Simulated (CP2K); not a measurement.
# GaSiH4F (SMILES [F][GaH][SiH3]): BLYP-D3(BJ)/DZVP-MOLOPT-SR-GTH (core potential)

What is the vertical singlet–triplet gap of GaSiH4F at BLYP-D3(BJ)/DZVP-MOLOPT-SR-GTH (core potential)? 

The results are computed with CP2K 2026.2.

2 further runs of the same task are left out: 1 that didn't finish, 1 set aside as unsound or not needed.

**1. The molecule**

GaSiH4F: 7 atoms, total charge 0, spin state singlet. SMILES: `[F][GaH][SiH3]`. Geometry: relaxed at PBE0-D4/def2-TZVP.

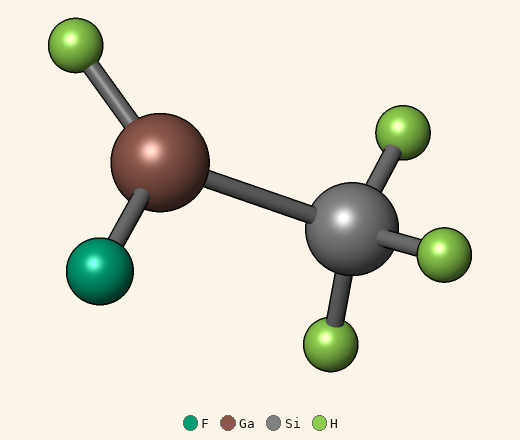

Viewed from a chosen angle; fluorine teal, gallium brown, silicon grey, hydrogen green.

**2. A single-point energy at BLYP-D3(BJ)/DZVP-MOLOPT-SR-GTH (core potential)**

Contents of calc.inp:

```
&GLOBAL
  PROJECT_NAME calc
  RUN_TYPE ENERGY
  PRINT_LEVEL MEDIUM
&END GLOBAL
&FORCE_EVAL
  METHOD QS
  &DFT
    BASIS_SET_FILE_NAME BASIS_MOLOPT
    POTENTIAL_FILE_NAME GTH_POTENTIALS
    # Quickstep
    &QS
      METHOD GPW
      EPS_DEFAULT 1.0E-10
    &END QS
    # plane-wave cutoff in Ry
    &MGRID
      CUTOFF 400
      REL_CUTOFF 50
      NGRIDS 4
    &END MGRID
    &POISSON
      PERIODIC NONE
      POISSON_SOLVER MULTIPOLE
    &END POISSON
    # SCF settings
    &SCF
      SCF_GUESS ATOMIC
      EPS_SCF 1.0E-06
      MAX_SCF 40
      &OT
        MINIMIZER DIIS
        PRECONDITIONER FULL_ALL
      &END OT
      &OUTER_SCF
        EPS_SCF 1.0E-06
        MAX_SCF 10
      &END OUTER_SCF
    &END SCF
    # functional
    &XC
      &XC_FUNCTIONAL BLYP
      &END XC_FUNCTIONAL
      &VDW_POTENTIAL
        POTENTIAL_TYPE PAIR_POTENTIAL
        &PAIR_POTENTIAL
          TYPE DFTD3(BJ)
          PARAMETER_FILE_NAME dftd3.dat
          REFERENCE_FUNCTIONAL BLYP
          R_CUTOFF 15
        &END PAIR_POTENTIAL
      &END VDW_POTENTIAL
    &END XC
    # extra output
    &PRINT
      &MOMENTS
        PERIODIC F
        REFERENCE COM
        MAX_MOMENT 1
      &END MOMENTS
      &MO_CUBES
        NLUMO 3
        NHOMO -1
        WRITE_CUBE F
      &END MO_CUBES
      &HIRSHFELD OFF
      &END HIRSHFELD
    &END PRINT
  &END DFT
  &SUBSYS
    &CELL
      ABC 9.4 11.1 11.4
      PERIODIC NONE
    &END CELL
    &COORD
      F      0.231600    -2.152100     1.342200
      Ga     0.019100    -0.400000     1.279300
      Si    -0.029700     0.450800    -0.970800
      H     -0.096900     0.235400     2.704700
      H     -1.196100    -0.125700    -1.691600
      H     -0.144400     1.933400    -0.983000
      H      1.216400     0.058100    -1.680800
    &END COORD
    &TOPOLOGY
      &CENTER_COORDINATES
      &END CENTER_COORDINATES
    &END TOPOLOGY
    &KIND F
      BASIS_SET DZVP-MOLOPT-SR-GTH-q7
      POTENTIAL GTH-BLYP-q7
    &END KIND
    &KIND Ga
      BASIS_SET DZVP-MOLOPT-SR-GTH-q13
      POTENTIAL GTH-BLYP-q13
    &END KIND
    &KIND Si
      BASIS_SET DZVP-MOLOPT-SR-GTH-q4
      POTENTIAL GTH-BLYP-q4
    &END KIND
    &KIND H
      BASIS_SET DZVP-MOLOPT-SR-GTH-q1
      POTENTIAL GTH-BLYP-q1
    &END KIND
  &END SUBSYS
&END FORCE_EVAL
```

Launch:

```console
OMP_NUM_THREADS=1 cp2k.psmp calc.inp > calc.out
```

Output:

```text
CP2K| version string:                                       CP2K version 2026.2
[...]
 GLOBAL| Method name                                                        CP2K
[...]
 GLOBAL| Run type                                                         ENERGY
[...]
 DFT| Spin restricted Kohn-Sham (RKS) calculation                            RKS
 DFT| Multiplicity                                                             1
[...]
 DFT| Charge                                                                   0
[...]
 FUNCTIONAL| BECKE88:
 FUNCTIONAL| LYP:
[...]
 QS| Method:                                                                 GPW
[...]
 QS| Density cutoff [a.u.]:                                                200.0
[...]
 QS| Relative density cutoff [a.u.]:                                        25.0
[...]
                             - Atoms:                                          7
[...]
                             - Spherical basis functions:                     71
[...]
 Number of electrons:                                                         28
[...]
     1 OT DIIS     0.15E+00    1.0     0.28529305      -101.6941280913 -1.02E+02
[...]
    32 OT DIIS     0.15E+00    1.1     0.00000072      -104.9057070867 -1.71E-10
  *** SCF run converged in    32 steps ***
[...]
  Overlap energy of the core charge distribution:               0.00000013891543
  Self energy of the core charge distribution:               -177.83389110672755
  Core Hamiltonian energy:                                     51.64106870820773
  Hartree energy:                                              38.66932993187526
  Exchange-correlation energy:                                -17.37328233243581
  Dispersion energy:                                           -0.00893242649705
  Total energy:                                              -104.90570708666201
[...]
                     Mulliken Population Analysis
 #  Atom  Element  Kind  Atomic population                           Net charge
       1     F        1          7.387079                             -0.387079
       2     Ga       2         12.656345                              0.343655
       3     Si       3          4.163432                             -0.163432
       4     H        4          0.912936                              0.087064
       5     H        4          0.958599                              0.041401
       6     H        4          0.963135                              0.036865
       7     H        4          0.958474                              0.041526
 # Total charge                             28.000000                 -0.000000
[...]
  Dipole moment [Debye]
    X= -0.2653406E+00 Y=  0.2313110E+01 Z= -0.5229407E+00  Total=      2.3862840
[...]
 HOMO - LUMO gap [eV] :    4.102359
 ENERGY| Total FORCE_EVAL ( QS ) energy [hartree]           -104.905707086662005
[...]
```

It took 37 s on 1 thread of Arm Neoverse V2, shared host; peak memory 0.96 GiB.

**3. The triplet at the same level**

Contents of gas.inp:

```
&GLOBAL
 PROJECT_NAME gas
 RUN_TYPE ENERGY
 PRINT_LEVEL MEDIUM
&END GLOBAL

&FORCE_EVAL
 METHOD QUICKSTEP
 &DFT
  BASIS_SET_FILE_NAME BASIS_MOLOPT
  POTENTIAL_FILE_NAME GTH_POTENTIALS
  MULTIPLICITY 3
  LSD T
  &QS
   METHOD GPW
   EPS_DEFAULT 1.0E-10
  &END QS
  &MGRID
   CUTOFF 400
   REL_CUTOFF 50
   NGRIDS 4
  &END MGRID
  &POISSON
   PERIODIC NONE
   POISSON_SOLVER MULTIPOLE
  &END POISSON
  &SCF
   SCF_GUESS ATOMIC
   EPS_SCF 1.0E-05
   MAX_SCF 40
   &OT
    MINIMIZER DIIS
    PRECONDITIONER FULL_ALL
   &END OT
   &OUTER_SCF
    EPS_SCF 1.0E-05
    MAX_SCF 2
   &END OUTER_SCF
  &END SCF
  &XC
   &XC_FUNCTIONAL BLYP
   &END XC_FUNCTIONAL
   &VDW_POTENTIAL
    POTENTIAL_TYPE PAIR_POTENTIAL
    &PAIR_POTENTIAL
     TYPE DFTD3(BJ)
     PARAMETER_FILE_NAME dftd3.dat
     REFERENCE_FUNCTIONAL BLYP
     R_CUTOFF 15
    &END PAIR_POTENTIAL
   &END VDW_POTENTIAL
  &END XC
  &PRINT
   &MOMENTS
    PERIODIC F
    REFERENCE COM
    MAX_MOMENT 1
   &END MOMENTS
   &MO_CUBES
    NLUMO 2
    NHOMO -1
    WRITE_CUBE F
   &END MO_CUBES
   &HIRSHFELD OFF
   &END HIRSHFELD
  &END PRINT
 &END DFT
 &SUBSYS
  &CELL
   ABC 9.4 11.1 11.4
   PERIODIC NONE
  &END CELL
  &COORD
   F      0.231600    -2.152100     1.342200
   Ga     0.019100    -0.400000     1.279300
   Si    -0.029700     0.450800    -0.970800
   H     -0.096900     0.235400     2.704700
   H     -1.196100    -0.125700    -1.691600
   H     -0.144400     1.933400    -0.983000
   H      1.216400     0.058100    -1.680800
  &END COORD
  &TOPOLOGY
   &CENTER_COORDINATES
   &END CENTER_COORDINATES
  &END TOPOLOGY
  &KIND F
   BASIS_SET DZVP-MOLOPT-SR-GTH-q7
   POTENTIAL GTH-BLYP-q7
  &END KIND
  &KIND Ga
   BASIS_SET DZVP-MOLOPT-SR-GTH-q13
   POTENTIAL GTH-BLYP-q13
  &END KIND
  &KIND Si
   BASIS_SET DZVP-MOLOPT-SR-GTH-q4
   POTENTIAL GTH-BLYP-q4
  &END KIND
  &KIND H
   BASIS_SET DZVP-MOLOPT-SR-GTH-q1
   POTENTIAL GTH-BLYP-q1
  &END KIND
 &END SUBSYS
&END FORCE_EVAL
```

Launch:

```console
OMP_NUM_THREADS=1 cp2k.psmp gas.inp > gas.out
```

Output:

```text
CP2K| version string:                                       CP2K version 2026.2
[...]
 GLOBAL| Method name                                                        CP2K
[...]
 GLOBAL| Run type                                                         ENERGY
[...]
 DFT| Spin unrestricted (spin-polarized) Kohn-Sham calculation               UKS
 DFT| Multiplicity                                                             3
[...]
 DFT| Charge                                                                   0
[...]
 FUNCTIONAL| BECKE88:
 FUNCTIONAL| LYP:
[...]
 QS| Method:                                                                 GPW
[...]
 QS| Density cutoff [a.u.]:                                                200.0
[...]
 QS| Relative density cutoff [a.u.]:                                        25.0
[...]
                             - Atoms:                                          7
[...]
                             - Spherical basis functions:                     71
[...]
 Number of electrons:                                                         15
[...]
     1 OT DIIS     0.15E+00    2.0     0.14675572      -101.7052517918 -1.02E+02
[...]
     3 OT DIIS     0.15E+00    2.2     0.00000976      -104.7597456438 -6.29E-07
  *** SCF run converged in     3 steps ***
[...]
  Overlap energy of the core charge distribution:               0.00000013891543
  Self energy of the core charge distribution:               -177.83389110672755
  Core Hamiltonian energy:                                     51.60199787178786
  Hartree energy:                                              38.79181136645803
  Exchange-correlation energy:                                -17.31073148775942
  Dispersion energy:                                           -0.00893242649705
  Total energy:                                              -104.75974564382271
[...]
                     Mulliken Population Analysis
 #  Atom  Element  Kind  Atomic population (alpha,beta) Net charge  Spin moment
       1     F        1         3.739178     3.589776    -0.328955     0.149402
       2     Ga       2         6.962276     5.975769     0.061955     0.986507
       3     Si       3         2.259558     1.748879    -0.008437     0.510679
       4     H        4         0.545961     0.317448     0.136591     0.228514
       5     H        4         0.505025     0.448322     0.046653     0.056702
       6     H        4         0.485442     0.469342     0.045216     0.016099
       7     H        4         0.502560     0.450464     0.046976     0.052096
 # Total charge and spin       15.000000    13.000000     0.000000     2.000000
[...]
  Dipole moment [Debye]
    X= -0.2760922E+00 Y=  0.2545995E+01 Z= -0.1618827E+01  Total=      3.0296729
[...]
 HOMO - LUMO gap [eV] :    1.891670
 ENERGY| Total FORCE_EVAL ( QS ) energy [hartree]           -104.759745643822711
[...]
```

It took 98 s on 1 thread of Arm Neoverse V2, shared host; peak memory 1.2 GiB.

**4. Outcome**

Level: BLYP-D3(BJ)/DZVP-MOLOPT-SR-GTH (core potential).

| quantity | value |
| --- | --- |
| singlet: total energy | -104.90571 Eh |
| singlet: dipole moment | 2.39 D |
| singlet: HOMO energy | -6.68 eV |
| singlet: LUMO energy | -2.58 eV |
| singlet: HOMO–LUMO gap | 4.10 eV |
| singlet: dispersion energy | -23.45 kJ/mol |
| triplet: total energy | -104.75975 Eh |
| triplet: dipole moment | 3.03 D |
| triplet: HOMO energy (highest over α and β) | -2.90 eV |
| triplet: dispersion energy | -23.45 kJ/mol |
| triplet: ⟨S²⟩ | 2.003 |
| vertical energy of the triplet above the singlet | 3.972 eV |

**Reading.** At this shape the triplet lies 3.97 eV (383 kJ/mol) above the singlet.
